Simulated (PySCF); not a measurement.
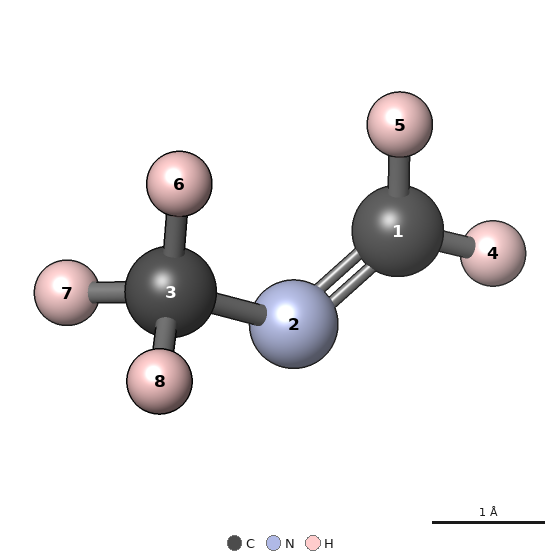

Orthographic view with a scale bar. The computed structure is the end point of a PBE0-D3(BJ)/def2-SVP optimisation. No frequency run is at hand to confirm it as a minimum.

Give an XYZ file in the frame of the picture: x to the right, y up, z towards the viewer, origin at the mean of the atomic positions.

```xyz
8
C2H5N
C    1.15   0.27  -0.56
N    0.21  -0.57  -0.48
C   -0.89  -0.28   0.39
H    2.01   0.06  -1.22
H    1.17   1.22   0.01
H   -0.82   0.69   0.92
H   -1.83  -0.29  -0.20
H   -1.00  -1.09   1.14
```

Cost: the PBE0-D3(BJ)/def2-SVP geometry optimisation behind this (8 atoms in its input) took 8 s (wall time) on one thread of Arm Neoverse V1, with a peak memory of 0.3 GiB. The host was shared, so the time is rough.
